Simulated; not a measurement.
# Zn2SiN: what a guessed cell relaxes into, part 2 of 3

Aim: relax a trial structure of Zn2SiN and see where it ends.

DFT PBE, scalar-relativistic, plane waves, PAW. Earlier steps stand in the parts before.

### 4 A loose first relaxation

Input file input.yaml:

```yaml
crystal:
  lattice:
    - [4.27460167, 0.0, 0.0]
    - [-2.13730084, 3.70191364, 0.0]
    - [0.0, 0.0, 4.09741613]
  atoms:
    - { symbol: Zn, position: [0.66666667, 0.33333333, 0.5] }
    - { symbol: Zn, position: [0.33333333, 0.66666667, 0.0] }
    - { symbol: Si, position: [0.66666667, 0.33333333, 0.0] }
    - { symbol: "N", position: [0.33333333, 0.66666667, 0.5] }
basis:
  ecutwfc: 420
kpoints:
  mp_grid: { grid: [6, 6, 4] }
hamiltonian:
  xc: pbe
scf:
  occupations: { method: gaussian, width: 0.1 }
  lower_state_search: "off"
output:
  forces: true
  stress: true
  eigenvalues: true
relax:
  adjacent_minimum: "off"
  f_tol: 0.04
  max_steps: 70
  cell: { stress_tol: 0.4 }
```

Command:

```console
$ dft run input.yaml --threads 1 --pin off --max-ram 2560MiB --backend cpu --events-out ev --progress --plain --runs-dir out
```

What it wrote:

```text
Warning: RAYON_NUM_THREADS=1 ignored (pool sized by the plan → 1); use --threads N
Engine: dft, x86_64-unknown-linux-gnu
Pseudopotentials: kind: paw
Pseudopotential: Zn, paw, valence charge 12, recommended cutoff 420 eV (normal), Zn.paw
Pseudopotential: Si, paw, valence charge 4, recommended cutoff 420 eV (normal), Si.paw
Pseudopotential: N, paw, valence charge 5, recommended cutoff 420 eV (normal), N.paw
Functional definition: PBE
  parameter kappa = 0.804
  parameter beta = 0.06672455060314922
  exchange = pbe_x(kappa = kappa, mu = beta*pi^2/3)
  correlation = pbe_c(beta = beta)
Crystal: 4 atoms, lattice volume = 64.838 Å³
Basis set: ecut = 420 eV, 1243 PW (Γ), exchange–correlation on 60×60×60 points (8 copies of the dense FFT grid, shifted against one another)
Bands: 21, of which v1, the nominal top of the filled ones, is band 17 counted from 1 (16 counted from 0)
Symmetry: 12 space group operations
Space group: P-6m2 (ITA 187), of the structure as read, at distance tolerance 4.0e-5 Å
k-points: 21 of 144 (time reversal used)
Non-local potential: Zn, projectors of the file, l = 0: 2, l = 1: 2, l = 2: 3, l = 3: 1
Non-local potential: Si, projectors of the file, l = 0: 2, l = 1: 2, l = 2: 2
Non-local potential: N, projectors of the file, l = 0: 2, l = 1: 2, l = 2: 1
PAW form: soft (Blöchl's): semilocal exchange-correlation on the pseudo side does not see the compensation charge
PAW one-centre angular grid: Zn, 590 points (default); XC on 64 Gauss nodes
PAW one-centre angular grid: Si, 110 points (default); XC on 64 Gauss nodes
PAW one-centre angular grid: N, 110 points (default); XC on 64 Gauss nodes
Initial density: superposition of atomic densities (neutral atoms: chi_scale 0, normalization atom), corrected by the library's trained network
Initial wavefunctions: pseudopotential atomic-orbital guess
Functional: x = pbe(κ = 0.804, μ = 0.2195149727645171), c = pbe(β = 0.06672455060314922)
SCF iter   1: F=—  HF=-7652.921584 eV  |F-HF|=—  |Δ(HF+E_count)|=         —  Δρ=5.85e-3  dr2=3.60e-2  ethr=1.77e-3  ⟨swp⟩=5.6  Hψ=2298  notcnv=0
preconditioner: auto → LDOS  [metal: Δε(μ)=0.040 eV  Ē_g=9.865 eV  σ=0.100 eV  W_gap=0.22  n_scr=20 (ndim 8)  ℏωp=26.5 eV  f_vac=0.065  D(μ)=1.46/eV (n_scr^D=8)  β→1.0]
SCF iter   2: F=—  HF=-7652.915995 eV  |F-HF|=—  |Δ(HF+E_count)|=   5.59e-3  Δρ=3.87e-3  dr2=5.52e-3  ethr=1.09e-4  ⟨swp⟩=2.0  Hψ=1000  notcnv=0
SCF iter   3: F=—  HF=-7652.915956 eV  |F-HF|=—  |Δ(HF+E_count)|=   3.85e-5  Δρ=3.53e-3  dr2=4.69e-3  ethr=1.67e-5  ⟨swp⟩=2.0  Hψ=796  notcnv=0
SCF iter   4: F=—  HF=-7652.914083 eV  |F-HF|=—  |Δ(HF+E_count)|=   1.87e-3  Δρ=1.38e-3  dr2=7.38e-4  ethr=1.42e-5  ⟨swp⟩=2.0  Hψ=772  notcnv=0
SCF iter   5: F=—  HF=-7652.913758 eV  |F-HF|=—  |Δ(HF+E_count)|=   3.26e-4  Δρ=3.27e-4  dr2=4.05e-5  ethr=2.24e-6  ⟨swp⟩=2.0  Hψ=675  notcnv=0  defer=1
SCF iter   6: F=—  HF=-7652.913699 eV  |F-HF|=—  |Δ(HF+E_count)|=   5.90e-5  Δρ=4.41e-5  dr2=6.13e-7  ethr=1.23e-7  ⟨swp⟩=2.0  Hψ=703  notcnv=0  defer=1
SCF iter   7: F=-7652.913699 eV  HF=-7652.913699 eV  |F-HF|=1.38e-9  |Δ(HF+E_count)|=   1.72e-7  Δρ=5.46e-6  dr2=1.57e-8  ethr=3.03e-10  ⟨swp⟩=6.7  Hψ=2303  notcnv=0
SCF 1 converged in 7 iterations: F = -7652.913699 eV  dr2 = 1.57e-8
relax step   1: F+E_penalty+E_count = -7652.91369854 eV  Δ(F+E_penalty+E_count) = +0.000e0 eV  max|allowed force component| = 1.249e-16 eV/Å  Δτ_max = 0.0000 Å  P = +14.093 GPa  Ω = 64.838 Å³  (7 SCF iters, dr2 threshold 1.00e-7 eV, accepted)
Crystal: 4 atoms, lattice volume = 68.355 Å³
Basis set: ecut = 420 eV, 1317 PW (Γ), exchange–correlation on 60×60×60 points (8 copies of the dense FFT grid, shifted against one another)
Initial density: handed on by an earlier stage of this run
Initial wavefunctions: those handed on with the density
iter 1 solved again at ethr=2.12e-4 eV; its pass at ethr=3.10e-3 eV (dr2=7.00e-2 eV) is discarded
SCF iter   1: F=—  HF=-7653.506664 eV  |F-HF|=—  |Δ(HF+E_count)|=         —  Δρ=1.01e-2  dr2=7.10e-2  ethr=2.12e-4  ⟨swp⟩=1.1  Hψ=2726  notcnv=0
preconditioner: auto → LDOS  [insulator: Δε(μ)=0.163 eV  Ē_g=9.650 eV  σ=0.100 eV  W_gap=0.64  n_scr=20 (ndim 8)  ℏωp=25.8 eV  f_vac=0.070  D(μ)=1.37/eV (n_scr^D=8)  ε∞_Penn≈8.1  β→1.0]
SCF iter   2: F=—  HF=-7653.497056 eV  |F-HF|=—  |Δ(HF+E_count)|=   9.61e-3  Δρ=9.34e-3  dr2=3.42e-2  ethr=2.12e-4  ⟨swp⟩=2.1  Hψ=862  notcnv=0
SCF iter   3: F=—  HF=-7653.487133 eV  |F-HF|=—  |Δ(HF+E_count)|=   9.92e-3  Δρ=4.75e-3  dr2=8.57e-3  ethr=1.04e-4  ⟨swp⟩=2.0  Hψ=1019  notcnv=0  defer=3
SCF iter   4: F=—  HF=-7653.483233 eV  |F-HF|=—  |Δ(HF+E_count)|=   3.90e-3  Δρ=1.23e-3  dr2=6.01e-4  ethr=2.60e-5  ⟨swp⟩=2.0  Hψ=648  notcnv=0  defer=3
SCF iter   5: F=—  HF=-7653.483011 eV  |F-HF|=—  |Δ(HF+E_count)|=   2.22e-4  Δρ=4.16e-4  dr2=7.05e-5  ethr=1.82e-6  ⟨swp⟩=2.0  Hψ=694  notcnv=0  defer=3
SCF iter   6: F=—  HF=-7653.482950 eV  |F-HF|=—  |Δ(HF+E_count)|=   6.14e-5  Δρ=3.50e-5  dr2=5.62e-7  ethr=2.14e-7  ⟨swp⟩=2.0  Hψ=713  notcnv=0  defer=3
SCF iter   7: F=-7653.482950 eV  HF=-7653.482950 eV  |F-HF|=6.34e-8  |Δ(HF+E_count)|=   1.26e-7  Δρ=1.44e-5  dr2=1.20e-7  ethr=1.21e-9  ⟨swp⟩=7.4  Hψ=2345  notcnv=0
SCF 2 converged in 7 iterations: F = -7653.482950 eV  dr2 = 1.20e-7
relax step   2: F+E_penalty+E_count = -7653.48294957 eV  Δ(F+E_penalty+E_count) = -5.693e-1 eV  max|allowed force component| = 1.746e-16 eV/Å  Δτ_max = 0.0000 Å  P = +4.614 GPa  Ω = 68.355 Å³  energy of the carried Pulay correction = -4.683e-3 eV  (7 SCF iters, dr2 threshold 4.00e-7 eV, accepted)
Crystal: 4 atoms, lattice volume = 68.136 Å³
Basis set: ecut = 420 eV, 1305 PW (Γ), exchange–correlation on 60×60×60 points (8 copies of the dense FFT grid, shifted against one another)
iter 1 solved again at ethr=3.53e-4 eV; its pass at ethr=3.10e-3 eV (dr2=1.17e-1 eV) is discarded
SCF iter   1: F=—  HF=-7653.856367 eV  |F-HF|=—  |Δ(HF+E_count)|=         —  Δρ=1.11e-2  dr2=1.17e-1  ethr=3.53e-4  ⟨swp⟩=1.0  Hψ=2977  notcnv=0
preconditioner: auto → LDOS  [metal: Δε(μ)=0.029 eV  Ē_g=9.525 eV  σ=0.100 eV  W_gap=0.16  n_scr=20 (ndim 8)  ℏωp=25.8 eV  f_vac=0.053  D(μ)=3.03/eV (n_scr^D=22)  β→1.0]
SCF iter   2: F=—  HF=-7653.831664 eV  |F-HF|=—  |Δ(HF+E_count)|=   2.47e-2  Δρ=7.72e-3  dr2=2.42e-2  ethr=3.53e-4  ⟨swp⟩=2.0  Hψ=858  notcnv=0
SCF iter   3: F=—  HF=-7653.829566 eV  |F-HF|=—  |Δ(HF+E_count)|=   2.10e-3  Δρ=5.08e-3  dr2=9.04e-3  ethr=7.34e-5  ⟨swp⟩=2.0  Hψ=1004  notcnv=0  defer=1
SCF iter   4: F=—  HF=-7653.825280 eV  |F-HF|=—  |Δ(HF+E_count)|=   4.29e-3  Δρ=1.33e-3  dr2=9.16e-4  ethr=2.74e-5  ⟨swp⟩=2.0  Hψ=671  notcnv=0  defer=1
SCF iter   5: F=—  HF=-7653.825136 eV  |F-HF|=—  |Δ(HF+E_count)|=   1.44e-4  Δρ=3.95e-4  dr2=9.41e-5  ethr=2.78e-6  ⟨swp⟩=2.5  Hψ=739  notcnv=0  defer=1
SCF iter   6: F=—  HF=-7653.825114 eV  |F-HF|=—  |Δ(HF+E_count)|=   2.21e-5  Δρ=7.97e-5  dr2=5.89e-6  ethr=2.85e-7  ⟨swp⟩=2.0  Hψ=707  notcnv=0  defer=1
SCF iter   7: F=—  HF=-7653.825114 eV  |F-HF|=—  |Δ(HF+E_count)|=   2.39e-7  Δρ=6.61e-5  dr2=2.07e-6  ethr=1.79e-8  ⟨swp⟩=2.0  Hψ=759  notcnv=0  defer=1
SCF iter   8: F=-7653.825113 eV  HF=-7653.825113 eV  |F-HF|=4.81e-9  |Δ(HF+E_count)|=   8.45e-7  Δρ=8.58e-6  dr2=3.43e-8  ethr=1.21e-9  ⟨swp⟩=5.2  Hψ=2420  notcnv=0
SCF 3 converged in 8 iterations: F = -7653.825113 eV  dr2 = 3.43e-8
relax step   3: F+E_penalty+E_count = -7653.82511309 eV  Δ(F+E_penalty+E_count) = -3.422e-1 eV  max|allowed force component| = 2.035e-16 eV/Å  Δτ_max = 0.0000 Å  P = +0.644 GPa  Ω = 68.136 Å³  energy of the carried Pulay correction = -4.537e-3 eV  (8 SCF iters, dr2 threshold 4.00e-7 eV, accepted)
[... 13 lines left out ...]
relax step   4: F+E_penalty+E_count = -7654.08148770 eV  Δ(F+E_penalty+E_count) = -2.564e-1 eV  max|allowed force component| = 1.853e-16 eV/Å  Δτ_max = 0.0000 Å  P = +0.269 GPa  Ω = 65.591 Å³  energy of the carried Pulay correction = -1.384e-3 eV  (8 SCF iters, dr2 threshold 4.00e-7 eV, accepted)
[... 12 lines left out ...]
relax step   5: F+E_penalty+E_count = -7654.13248727 eV  Δ(F+E_penalty+E_count) = -5.100e-2 eV  max|allowed force component| = 2.105e-16 eV/Å  Δτ_max = 0.0000 Å  P = -0.406 GPa  Ω = 65.266 Å³  energy of the carried Pulay correction = -1.089e-3 eV  (7 SCF iters, dr2 threshold 4.00e-7 eV, accepted)
[... 11 lines left out ...]
relax step   6: F+E_penalty+E_count = -7654.13618901 eV  Δ(F+E_penalty+E_count) = -3.702e-3 eV  max|allowed force component| = 1.712e-16 eV/Å  Δτ_max = 0.0000 Å  P = -0.017 GPa  Ω = 65.049 Å³  energy of the carried Pulay correction = -7.736e-4 eV  (6 SCF iters, dr2 threshold 4.00e-7 eV, accepted)
[... 13 lines left out ...]
relax step   7: F+E_penalty+E_count = -7654.17520867 eV  Δ(F+E_penalty+E_count) = -3.902e-2 eV  max|allowed force component| = 1.180e-16 eV/Å  Δτ_max = 0.0000 Å  P = +0.629 GPa  Ω = 65.049 Å³  stress off target by 1.78e0 GPa  SCF on the basis re-selected at this cell (its energy is not comparable with the rows above)  (8 SCF iters)
[... 12 lines left out ...]
relax step   8: F+E_penalty+E_count = -7654.17870173 eV  Δ(F+E_penalty+E_count) = -3.493e-3 eV  max|allowed force component| = 3.007e-16 eV/Å  Δτ_max = 0.0000 Å  P = +0.163 GPa  Ω = 65.426 Å³  energy of the carried Pulay correction = -4.668e-4 eV  (6 SCF iters, dr2 threshold 4.00e-7 eV, accepted)
iter 1 solved again at ethr=6.34e-7 eV; its pass at ethr=3.10e-3 eV (dr2=2.09e-4 eV) is discarded
SCF iter   1: F=—  HF=-7654.179119 eV  |F-HF|=—  |Δ(HF+E_count)|=         —  Δρ=1.20e-4  dr2=5.26e-7  ethr=6.34e-7  ⟨swp⟩=3.0  Hψ=3262  notcnv=0
preconditioner: auto → LDOS  [metal: Δε(μ)=0.111 eV  Ē_g=9.676 eV  σ=0.100 eV  W_gap=0.45  n_scr=20 (ndim 8)  ℏωp=26.4 eV  f_vac=0.036  D(μ)=1.23/eV (n_scr^D=2)  β→1.0]
SCF iter   2: F=—  HF=-7654.179293 eV  |F-HF|=—  |Δ(HF+E_count)|=   1.74e-4  Δρ=3.80e-5  dr2=5.56e-7  ethr=1.59e-9  ⟨swp⟩=2.0  Hψ=786  notcnv=0
SCF iter   3: F=—  HF=-7654.179293 eV  |F-HF|=—  |Δ(HF+E_count)|=   1.21e-7  Δρ=2.50e-5  dr2=2.50e-7  ethr=1.59e-9  ⟨swp⟩=2.0  Hψ=763  notcnv=0
SCF iter   4: F=—  HF=-7654.179293 eV  |F-HF|=—  |Δ(HF+E_count)|=   1.06e-7  Δρ=8.46e-6  dr2=2.94e-8  ethr=7.58e-10  ⟨swp⟩=2.1  Hψ=618  notcnv=0
SCF iter   5: F=-7654.179293 eV  HF=-7654.179293 eV  |F-HF|=1.82e-9  |Δ(HF+E_count)|=   6.56e-9  Δρ=1.67e-6  dr2=1.14e-9  ethr=7.76e-12  ⟨swp⟩=3.8  Hψ=2060  notcnv=0
SCF 9 converged in 5 iterations: F = -7654.179293 eV  dr2 = 1.14e-9
relax step   9: F+E_penalty+E_count = -7654.17929259 eV  Δ(F+E_penalty+E_count) = -5.909e-4 eV  max|allowed force component| = 2.591e-16 eV/Å  Δτ_max = 0.0000 Å  P = +0.163 GPa  Ω = 65.426 Å³  stress off target by 3.79e-1 GPa  SCF on the basis re-selected at this cell (its energy is not comparable with the rows above)  (5 SCF iters)
basis re-selected at this cell: Δ(F+E_penalty+E_count) = -5.909e-4 eV, ΔP = +0.000 GPa vs the last step (what re-selecting the basis moved, of the pressure what is left beyond the Pulay correction that the steps carried, after the strain that the cell walked since its last selection, with what the two solves' SCF thresholds leave and, on support functions, any second-order correction that the steps lacked; it is no measure of the basis error at this ecutwfc). This SCF's stress stands 3.79e-1 GPa from its target on what of the cell is left free (relax.cell.stress_tol is 4.00e-1 GPa) and its largest allowed force component is 2.59e-16 eV/Å (relax.f_tol is 4.00e-2 eV/Å): within both
SCF converged after 5 iterations
Free energy (F): -7654.179293 eV
Harris-Foulkes:  -7654.179293 eV  (|F-HF|=1.82e-9)
Internal energy: -7654.173132 eV  (E = F + TS)
E sigma→0 (E₀):  -7654.176212 eV
Entropy (-TS):   -0.006160 eV (-1.540 meV/atom)
Fermi energy:    6.807160 eV
--- Per-component energies (eV) ---
  E_band       = 20.381431
  E_kinetic    = 422.788137
  E_local      = -3958.533312  (includes V_loc(G=0)·N_el)
  E_nonlocal   = 1294.574737
  E_hartree    = 1643.969376
  E_xc         = -387.880320
  E_vxc        = -224.421812  (∫ρ·V_xc dr)
  E_paw        = -4287.376984  (= ΣΔE_a)
  E_vpaw       = -801.962842  (= ΣTr[D̂ρ^β])
  E_aug_tail   = -0.000572  (compensation charges beyond the density's cutoff)
  E_ewald      = -2381.714195
  E_smearing   = -0.006160  (= −TS)
  E_closure    = -0.000000  (closes the sum)
  Σ components = -7654.179293   (vs F -7654.179293, Δ=0.00e0)
--- Forces (eV/Å), atoms counted from 1 ---
  atom   1  Zn     0.00000000     0.00000000     0.00000000
  atom   2  Zn     0.00000000    -0.00000000     0.00000000
  atom   3  Si     0.00000000     0.00000000     0.00000000
  atom   4  N      0.00000000    -0.00000000     0.00000000
  max |Σ_I F_I| component: 1.48e-16 eV/Å
--- Stress (GPa, compression-positive) ---
        0.055299      -0.000000       0.000000
       -0.000000       0.055299       0.000000
        0.000000       0.000000       0.379123
  P = ⅓ Tr σ = 0.1632 GPa (1.632 kbar)
--- Band table (eV; the first three rows and the last of 21) ---
  k-point 0: bands = ["-6.7680", "-2.8797", "-0.7590", "-0.7590", "-0.2613", "-0.2613", "-0.1606", "0.0733", "0.0733", "0.1888", "0.1888", "0.9918", "2.4735", "5.5421", "5.5421", "7.2370", "7.6640", "8.4775", "8.4775", "12.0672", "12.1622"]
  k-point 1: bands = ["-6.6612", "-2.9507", "-0.7728", "-0.7728", "-0.2875", "-0.2875", "-0.2384", "0.1049", "0.1049", "0.1383", "0.1891", "0.1891", "3.5455", "5.6810", "5.6810", "6.5363", "8.3798", "8.3798", "8.7605", "12.1605", "12.1605"]
  k-point 2: bands = ["-6.5429", "-3.0590", "-0.7860", "-0.7860", "-0.3252", "-0.3118", "-0.3118", "-0.2938", "0.1498", "0.1498", "0.1739", "0.1739", "4.2283", "5.8400", "5.8400", "6.0814", "8.2464", "8.2464", "10.4448", "12.3276", "12.3612"]
  k-point 20: bands = ["-6.1225", "-1.6757", "-0.6256", "-0.5733", "-0.4210", "-0.3299", "-0.1966", "-0.1202", "0.0491", "0.3215", "0.5817", "0.7688", "1.8769", "2.0919", "3.9881", "4.2485", "7.4619", "8.3148", "11.1312", "12.6043", "13.2491"]
--- Relaxed structure (7 steps of the walk, 7 accepted, 2 SCFs on fresh bases) ---
  F+E_penalty+E_count = -7654.17929259 eV   max|allowed force component| = 2.591e-16 eV/Å   (the final SCF, on the basis selected at the relaxed cell)
  cell:  # Å, volume = 65.4258 Å³
    - [3.924371987415158, 2.6502320173488156e-9, 1.3661578302362224e-34]
    - [-1.9621859960027475, 3.3986058336764366, -9.151522283505906e-36]
    - [1.3095295323244977e-34, 6.54764766162249e-35, 4.9054400724586325]
  atoms:
    - { symbol: Zn, position: [0.6666666666666665, 0.3333333333333332, 0.49999999999999994] }
    - { symbol: Zn, position: [0.3333333333333333, 0.6666666666666665, 0.0] }
    - { symbol: Si, position: [0.6666666666666665, 0.3333333333333332, 0.0] }
    - { symbol: N, position: [0.3333333333333333, 0.6666666666666665, 0.49999999999999994] }
```

Run time: 2 min. Hardware: 1 thread of Intel Xeon at 2.50GHz (Skylake/Cascade Lake), shared host; peak memory 0.39 GiB.

Step by step:

| step | energy from step 1 (eV/cell) | largest force component (eV/Å) | pressure (GPa) | volume (Å³) |
| --- | --- | --- | --- | --- |
| 1 | 0.0000 | 0.0000 | 14.09 | 64.84 |
| 2 | -0.5693 | 0.0000 | 4.61 | 68.35 |
| 3 | -0.9114 | 0.0000 | 0.64 | 68.14 |
| 4 | -1.1678 | 0.0000 | 0.27 | 65.59 |
| 5 | -1.2188 | 0.0000 | -0.41 | 65.27 |
| 6 | -1.2225 | 0.0000 | -0.02 | 65.05 |
| 7 | -1.2615 | 0.0000 | 0.63 | 65.05 |
| 8 | -1.2650 | 0.0000 | 0.16 | 65.43 |
| 9 | -1.2656 | 0.0000 | 0.16 | 65.43 |

Step 1 is the start. Steps 7, 9 each repeat the geometry before them on a plane-wave basis chosen anew, so the energy can jump there without any move.

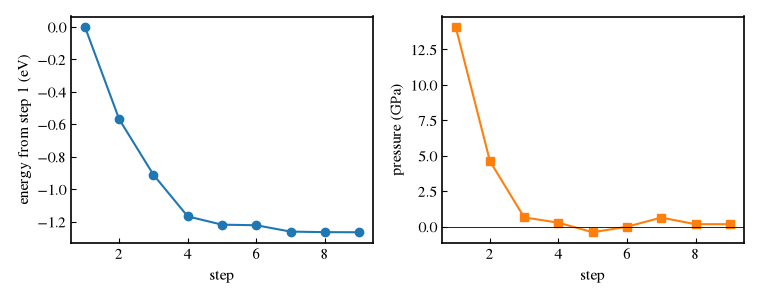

Energy and pressure along the relaxation.

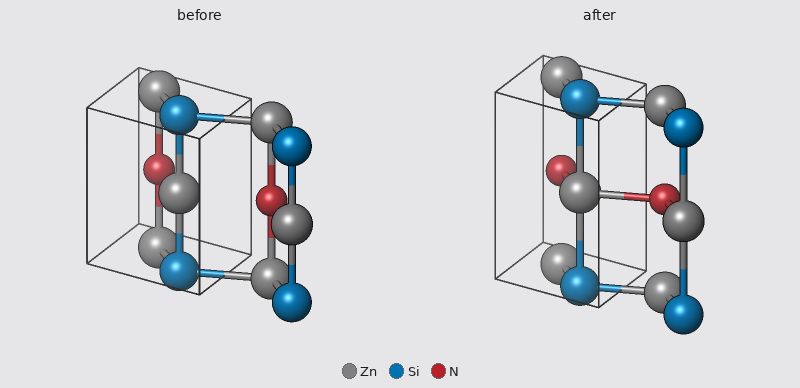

The structure before (left) and after (right) the relaxation, drawn at the same scale.

|  | before | after | change |
| --- | --- | --- | --- |
| a (Å) | 4.275 | 3.924 | -8.2 % |
| b (Å) | 4.275 | 3.924 | -8.2 % |
| c (Å) | 4.097 | 4.905 | +19.7 % |
| volume (Å³/atom) | 16.21 | 16.36 | +0.9 % |
| shortest distance (Å) | 2.049 | 2.266 | +10.6 % |
| space group (0.01 Å) | P-6m2 | P-6m2 | same |

Forces and stress were held to the start's 12 operations: a distortion of lower symmetry was not tested.

### 5 Spin check on a coarse mesh

Input file input.yaml:

```yaml
crystal:
  lattice:
    - [3.9243719874, 0.0, 0.0]
    - [-1.9621859937, 3.398605835, 0.0]
    - [0.0, 0.0, 4.9054400725]
  atoms:
    - { symbol: Zn, position: [0.6666666667, 0.3333333333, 0.5] }
    - { symbol: Zn, position: [0.3333333333, 0.6666666667, 0.0] }
    - { symbol: Si, position: [0.6666666667, 0.3333333333, 0.0] }
    - { symbol: "N", position: [0.3333333333, 0.6666666667, 0.5], spin: 1.0 }
basis:
  ecutwfc: 420
kpoints:
  mp_grid: { grid: [6, 6, 4] }
hamiltonian:
  xc: pbe
scf:
  occupations: { method: gaussian, width: 0.1 }
  lower_state_search: "off"
output:
  forces: true
  stress: true
  eigenvalues: true
  populations: true
magnetization:
  spin_polarized: true
```

Command:

```console
$ dft run input.yaml --threads 1 --pin off --max-ram 2560MiB --backend cpu --events-out ev --progress --plain --runs-dir out
```

What it wrote (excerpt; [...] marks lines left out):

```text
[...]
SCF converged after 19 iterations
Magnetization: -0.0000 μB (16.5000 up, 16.5000 down)
Absolute magnetization: 0.0000 μB (∫|ρ↑−ρ↓|, with the PAW one-centre terms)
Spin contamination: 0.0000 ħ² per cell (⟨S²⟩ above its minimum at these occupations)
[...]
  k-point 0 ↑: bands = ["-6.7680", "-2.8797", "-0.7589", "-0.7589", "-0.2612", "-0.2612", "-0.1606", "0.0733", "0.0733", "0.1887", "0.1887", "0.9918", "2.4735", "5.5421", "5.5421", "7.2370", "7.6640", "8.4775", "8.4775", "12.0672", "12.1622"]
[...]
--- Löwdin populations: 4 sites ---
  site symbol       q [e]    m [muB]
     0     Zn     10.6470     0.0000
     1     Zn     10.6904     0.0000
     2     Si      5.1559    -0.0000
     3      N      6.1323    -0.0000
  spilling = 0.011346 (of n_electrons = 33.000000)
```

It took 47 s on 1 thread of Intel Xeon at 2.50GHz (Skylake/Cascade Lake), shared host; peak memory 0.4 GiB.

Per atom:

| atom | Löwdin electrons |
| --- | --- |
| Zn1 | 10.65 |
| Zn2 | 10.69 |
| Si3 | 5.16 |
| N4 | 6.13 |

The Löwdin counts miss 0.37 of the 33 electrons, which the atomic orbitals do not span, so they are no charges.

The same cell is solved with trial moments on N. The largest site moment that stays is 0.00 μB and the cell's total 0.00 μB. The workflow keeps spin only above 0.25 μB on a site, so the next run goes without spin.

[end of part 2 of 3]
